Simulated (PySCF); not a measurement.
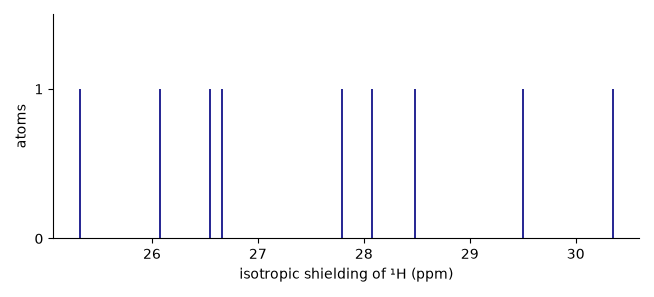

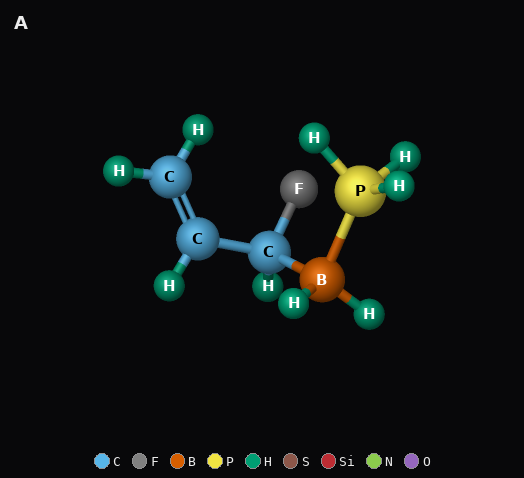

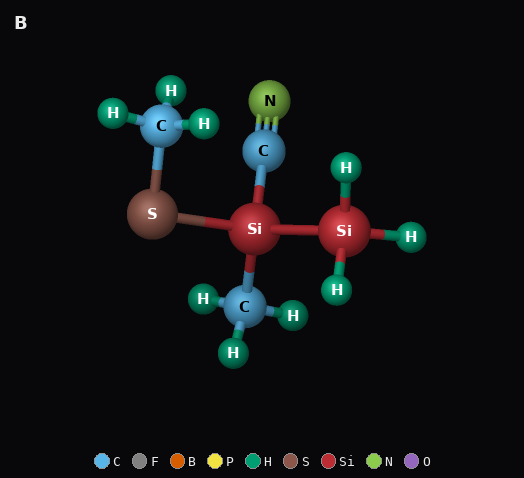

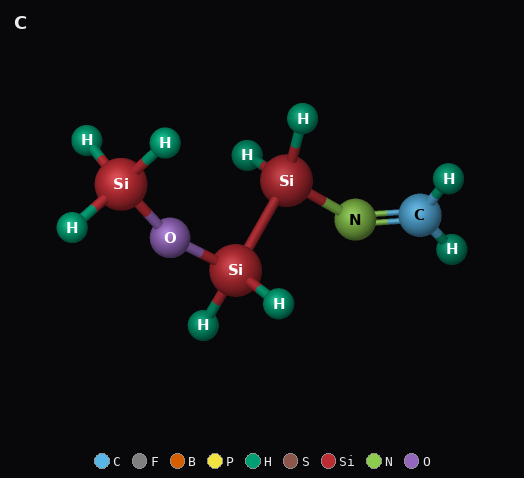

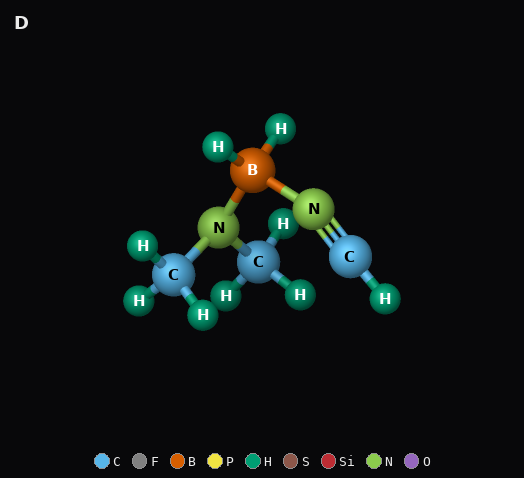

The sticks are computed shieldings of one of the molecules, for one fixed geometry (GFN2-xTB) with near-equal lines merged to their mean. Low shielding means a high chemical shift. Method: GIAO PBE0/pcSseg-1 NMR shielding, non-relativistic, gas phase (PySCF 2.14.0).

Match the spectrum to a structure.

A, `C=C[C@@H](F)[BH2-][PH3+]`. Its 9 H atoms give lines at 25.32, 26.08, 26.55, 26.66, 27.79, 28.08, 28.49, 29.50, 30.35 ppm.

The geometry is semi-empirical. Around B, P, Si such bond lengths and angles can be off by a tenth of an ångström or more and by several degrees, and values that hang on the shape move with them.

Timing: 4 timed runs behind this (PBE0/pcSseg-1 NMR shielding; inputs of 15 to 16 atoms) took 33 to 70 s of wall time each, on one thread of Arm Neoverse N1. The hosts were shared, so the times are rough.
